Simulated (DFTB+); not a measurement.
# C4H5O− (SMILES C=C/C=C\[O-]): DFTB2-D4

Aim: the vertical ionisation energy of C4H5O− at DFTB2-D4, from 2 runs. 

The results are computed with DFTB+ 25.1.

2 further runs of the same task are left out: 2 set aside as unsound or not needed.

## (1) The structure to begin with

C4H5O−: 10 atoms, total charge -1, spin state singlet. As SMILES, `C=C/C=C\[O-]`. Geometry: relaxed at GFN2-xTB. This is one conformer, not always the lowest.

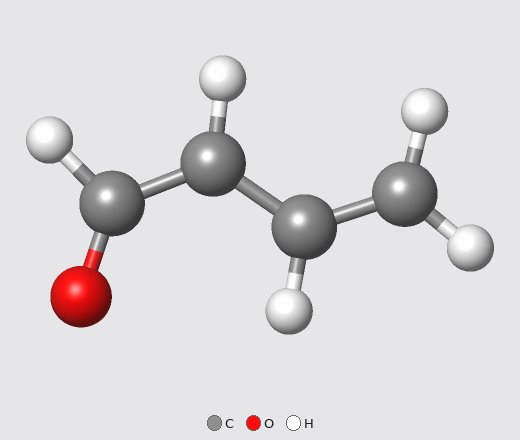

The structure, seen from a chosen angle (carbon grey, oxygen red, hydrogen white).

## (2) Energy and gradient at DFTB2-D4

Contents of dftb_in.hsd:

```
Geometry = GenFormat {
  10 C
  C O H
     1  1     -0.895700     -1.586900      0.460350
     2  1     -0.490490     -0.476960     -0.184740
     3  1      0.496880      0.441790      0.238520
     4  1      0.861810      1.562890     -0.481010
     5  2      0.437150      1.984770     -1.578640
     6  3     -0.471570     -1.878420      1.411450
     7  3     -1.658490     -2.241450      0.062280
     8  3     -0.951370     -0.235480     -1.138100
     9  3      0.999740      0.257910      1.184260
    10  3      1.672040      2.171850      0.025630
}
Hamiltonian = DFTB {
  SCC = Yes
  SlaterKosterFiles = Type2FileNames {
    Prefix = "slakos/"
    Separator = ""
    Suffix = ".spl"
    LowerCaseTypeName = Yes
  }
  MaxAngularMomentum {
    C = "p"
    O = "p"
    H = "s"
  }
  Charge = -1
  SCCTolerance = 1e-08
  MaxSCCIterations = 300
  Filling = Fermi {
    Temperature [Kelvin] = 300
  }
  SpinPolarisation = Colinear {
    UnpairedElectrons = 0
  }
  SpinConstants {
    ShellResolvedSpin = No
    C = -0.023
    O = -0.028
    H = -0.072
  }
  Dispersion = DftD4 {
    s6 = 1.0
    s8 = 1.2916225
    s9 = 0.0
    a1 = 0.5965326
    a2 = 4.8778602
  }
}
Analysis {
  PrintForces = Yes
}
Options {
  WriteResultsTag = Yes
}
InputVersion = 25.1
```

On the command line:

```sh
$ dftb+ > output.log
```

Log:

```text
|  DFTB+ development version (commit: a23bfb2)

Reading input file 'dftb_in.hsd'
Parser version: 14

--------------------------------------------------------------------------------
Reading SK-files:
./slakos/cc.spl
./slakos/co.spl
./slakos/ch.spl
./slakos/oo.spl
./slakos/oh.spl
./slakos/hh.spl
Done.

Processed input in HSD format written to 'dftb_pin.hsd'

Starting initialization...
--------------------------------------------------------------------------------
WARNING!
-> Dipole printed for a charged system : origin dependent quantity
OpenMP threads:              1
Chosen random seed:          1279822617
Current stacksize:           unlimited
Mode:                        Static calculation
Self consistent charges:     Yes
SCC-tolerance:                 0.100000E-07
Max. scc iterations:                    300
Shell resolved Hubbard:      No
Spin polarisation:           Yes
Nr. of up electrons:            14.000000
Nr. of down electrons:          14.000000
Periodic boundaries:         No
Electronic solver:           Relatively robust
Mixer:                       Broyden mixer
Mixing parameter:                  0.200000
Nr. of chrg. vec. in memory:            300
Max. SCC-cycles:                        300
Electronic temperature:              0.950045E-03 H      0.258520E-01 eV
Initial charges:             Set automatically (system chrg:  -0.100E+01)
Included shells:             C:  s, p
                             O:  s, p
                             H:  s
Using DFT-D4 dispersion corrections
Spin coupling constants:     C   1(s)-1(s):  -0.230000E-01
                             C   1(s)-2(p):  -0.230000E-01
                             C   2(p)-1(s):  -0.230000E-01
                             C   2(p)-2(p):  -0.230000E-01
                             O   1(s)-1(s):  -0.280000E-01
                             O   1(s)-2(p):  -0.280000E-01
                             O   2(p)-1(s):  -0.280000E-01
                             O   2(p)-2(p):  -0.280000E-01
                             H   1(s)-1(s):  -0.720000E-01
Extra options:
                             Mulliken analysis
                             Force calculation
Force type                   original

--------------------------------------------------------------------------------

***  Geometry step: 0

 iSCC Total electronic   Diff electronic      SCC error
    1   -0.12363259E+02    0.00000000E+00    0.60194282E+00
    2   -0.12319608E+02   -0.12363259E+02    0.38213153E+00
    3   -0.12379758E+02    0.43650184E-01    0.16089613E+00
    4   -0.12392299E+02   -0.60149324E-01    0.29098253E-01
    5   -0.12392491E+02   -0.12541016E-01    0.14825089E-01
    6   -0.12392552E+02   -0.19244002E-03    0.30071227E-02
    7   -0.12392557E+02   -0.60686771E-04    0.10265273E-02
    8   -0.12392557E+02   -0.53119677E-05    0.88376284E-03
    9   -0.12392557E+02   -0.17653818E-07    0.72470449E-04
   10   -0.12392557E+02   -0.23824998E-06    0.46312502E-04
   11   -0.12392557E+02   -0.20734134E-08    0.49989168E-04
   12   -0.12392557E+02    0.54353144E-09    0.70866576E-05
   13   -0.12392557E+02   -0.74249229E-09    0.15285109E-05
   14   -0.12392557E+02   -0.13406165E-10    0.26315097E-06
   15   -0.12392557E+02   -0.73541173E-12    0.74900322E-08

Total Energy:                      -12.0555173355 H         -328.0473 eV
Extrapolated to 0K:                -12.0555173355 H         -328.0473 eV
Total Mermin free energy:          -12.0555173355 H         -328.0473 eV
Force related energy:              -12.0555173355 H         -328.0473 eV

--------------------------------------------------------------------------------
--------------------------------------------------------------------------------
--------------------------------------------------------------------------------
Missing                                +       0.01 (100.0%)       0.01 (100.0%)
Total                                  =       0.01 (100.0%)       0.01 (100.0%)
--------------------------------------------------------------------------------
```

detailed.out:

```text
Fermi distribution function

Calculation with static geometry

********************************************************************************
 iSCC Total electronic   Diff electronic      SCC error
   15   -0.12392557E+02   -0.73541173E-12    0.74900322E-08
********************************************************************************

 Total charge:    -1.00000000

 Atomic gross charges (e)
 Atom           Charge
    1      -0.40275733
    2       0.01632854
    3      -0.35011030
    4       0.26056906
    5      -0.54905435
    6       0.03819752
    7       0.02487944
    8       0.03064680
    9       0.02007394
   10      -0.08877333

Nr. of electrons (up):     14.00000000
Atom populations (up)
 Atom       Population
    1       2.20137867
    2       1.99183573
    3       2.17505515
    4       1.86971547
    5       3.27452717
    6       0.48090124
    7       0.48756028
    8       0.48467660
    9       0.48996303
   10       0.54438666

l-shell populations (up)
 Atom Sh.   l       Population
    1   1   0       0.61808145
    1   2   1       1.58329721
    2   1   0       0.59449684
    2   2   1       1.39733889
    3   1   0       0.59689681
    3   2   1       1.57815834
    4   1   0       0.56596316
    4   2   1       1.30375231
    5   1   0       0.88455121
    5   2   1       2.38997596
    6   1   0       0.48090124
    7   1   0       0.48756028
    8   1   0       0.48467660
    9   1   0       0.48996303
   10   1   0       0.54438666

Orbital populations (up)
 Atom Sh.   l   m       Population  Label
    1   1   0   0       0.61808145  s
    1   2   1  -1       0.52047909  p_y
    1   2   1   0       0.50578252  p_z
    1   2   1   1       0.55703560  p_x
    2   1   0   0       0.59449684  s
    2   2   1  -1       0.46188223  p_y
    2   2   1   0       0.46618856  p_z
    2   2   1   1       0.46926809  p_x
    3   1   0   0       0.59689681  s
    3   2   1  -1       0.51671903  p_y
    3   2   1   0       0.50457236  p_z
    3   2   1   1       0.55686695  p_x
    4   1   0   0       0.56596316  s
    4   2   1  -1       0.44597017  p_y
    4   2   1   0       0.41708597  p_z
    4   2   1   1       0.44069618  p_x
    5   1   0   0       0.88455121  s
    5   2   1  -1       0.86396379  p_y
    5   2   1   0       0.70403455  p_z
    5   2   1   1       0.82197762  p_x
    6   1   0   0       0.48090124  s
    7   1   0   0       0.48756028  s
    8   1   0   0       0.48467660  s
    9   1   0   0       0.48996303  s
   10   1   0   0       0.54438666  s

Nr. of electrons (down):     14.00000000
Atom populations (down)
 Atom       Population
    1       2.20137867
    2       1.99183573
    3       2.17505515
    4       1.86971547
    5       3.27452717
    6       0.48090124
    7       0.48756028
    8       0.48467660
    9       0.48996303
   10       0.54438666

l-shell populations (down)
 Atom Sh.   l       Population
    1   1   0       0.61808145
    1   2   1       1.58329721
    2   1   0       0.59449684
    2   2   1       1.39733889
    3   1   0       0.59689681
    3   2   1       1.57815834
    4   1   0       0.56596316
    4   2   1       1.30375231
    5   1   0       0.88455121
    5   2   1       2.38997596
    6   1   0       0.48090124
    7   1   0       0.48756028
    8   1   0       0.48467660
    9   1   0       0.48996303
   10   1   0       0.54438666

Orbital populations (down)
 Atom Sh.   l   m       Population  Label
    1   1   0   0       0.61808145  s
    1   2   1  -1       0.52047909  p_y
    1   2   1   0       0.50578252  p_z
    1   2   1   1       0.55703560  p_x
    2   1   0   0       0.59449684  s
    2   2   1  -1       0.46188223  p_y
    2   2   1   0       0.46618856  p_z
    2   2   1   1       0.46926809  p_x
    3   1   0   0       0.59689681  s
    3   2   1  -1       0.51671903  p_y
    3   2   1   0       0.50457236  p_z
    3   2   1   1       0.55686695  p_x
    4   1   0   0       0.56596316  s
    4   2   1  -1       0.44597017  p_y
    4   2   1   0       0.41708597  p_z
    4   2   1   1       0.44069618  p_x
    5   1   0   0       0.88455121  s
    5   2   1  -1       0.86396379  p_y
    5   2   1   0       0.70403455  p_z
    5   2   1   1       0.82197762  p_x
    6   1   0   0       0.48090124  s
    7   1   0   0       0.48756028  s
    8   1   0   0       0.48467660  s
    9   1   0   0       0.48996303  s
   10   1   0   0       0.54438666  s

Spin  up
Fermi level:                         0.1213994001 H            3.3034 eV
Band energy:                        -2.5600659869 H          -69.6629 eV
TS:                                  0.0000000000 H            0.0000 eV
Band free energy (E-TS):            -2.5600659869 H          -69.6629 eV
Extrapolated E(0K):                 -2.5600659869 H          -69.6629 eV
Input / Output electrons (up):     14.0000000000     14.0000000000

Spin  down
Fermi level:                         0.1213994001 H            3.3034 eV
Band energy:                        -2.5600659869 H          -69.6629 eV
TS:                                  0.0000000000 H            0.0000 eV
Band free energy (E-TS):            -2.5600659869 H          -69.6629 eV
Extrapolated E(0K):                 -2.5600659869 H          -69.6629 eV
Input / Output electrons (down):     14.0000000000     14.0000000000

Energy H0:                         -12.5437820064 H         -341.3337 eV
Energy SCC:                          0.1512246310 H            4.1150 eV
Energy SPIN:                         0.0000000000 H            0.0000 eV
Total Electronic energy:           -12.3925573754 H         -337.2186 eV
Repulsive energy:                    0.3404100342 H            9.2630 eV
Dispersion energy:                  -0.0033699943 H           -0.0917 eV
Total energy:                      -12.0555173355 H         -328.0473 eV
Extrapolated to 0:                 -12.0555173355 H         -328.0473 eV
Total Mermin free energy:          -12.0555173355 H         -328.0473 eV
Force related energy:              -12.0555173355 H         -328.0473 eV

Non-constrained calculation

SCC converged

Total Forces
    1     -0.005200313666     -0.015821860053      0.010111802084
    2      0.007216553632      0.015847824842     -0.007590458693
    3     -0.008060782145     -0.023851452027      0.015136373546
    4      0.000164468293      0.022850992975     -0.025545134845
    5     -0.004161552131     -0.001278104659     -0.004606711525
    6      0.003969563187     -0.002664624070      0.008827128668
    7     -0.007356206496     -0.005425259761     -0.004674022512
    8     -0.007190268464      0.001324642950     -0.011955418648
    9      0.005039838014     -0.002011435430      0.009700007465
   10      0.015578699776      0.011029275233      0.010596434460

Maximal derivative component:        0.255451E-01 au

Warning: dipole moment is not defined absolutely!
Dipole moment:   -0.10105410   -0.99813872    0.96672790 au
Dipole moment:   -0.25685392   -2.53701578    2.45717743 Debye
```

Wall time 0.06 s (1 thread of Intel Xeon Platinum 8559C (Emerald Rapids), shared host).

[end of part 1 of 2]
